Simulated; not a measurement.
# Where the states of glassy 70SiO₂-16B₂O₃-7Na₂O-7K₂O (mol %) lie

Glassy 70SiO₂-16B₂O₃-7Na₂O-7K₂O (mol %). The cell has 146 atoms. It was melted and quenched with a classical force field, then relaxed with the functional used here. An LDA calculation by the program (a plane-wave cutoff of 420 eV and the Γ point alone). The curves show what each element contributes.

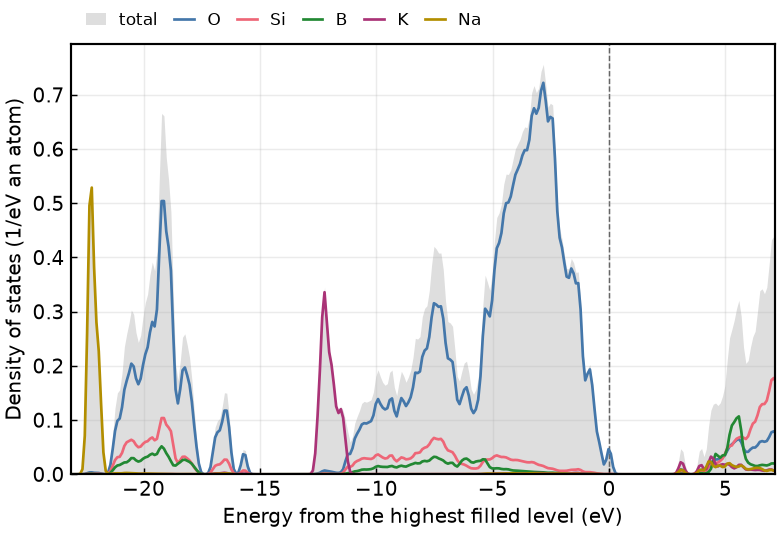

Filled and empty levels are 3.1 eV apart. Only the Γ point was run; other k-points may narrow this a little. The uppermost 1.5 eV of filled states are almost all O p. The coloured curves come from projections on atomic orbitals, which miss part of the empty states. The lone peak at 3.1 eV is a single level: the Γ point catches only the bottom of that band, and more k-points would fill the empty stretch above it. LDA as a rule gives too small a gap. This cell is one sample of the disorder; single levels at the edges of the gap, and with them its width, differ from sample to sample.

Run time: 46 s on 4 threads of Arm Neoverse V2, shared host (SCF and DOS, LDA, K6Na6Si31B14O89, 146 atoms, k-mesh 1×1×1, cutoff 420 eV).
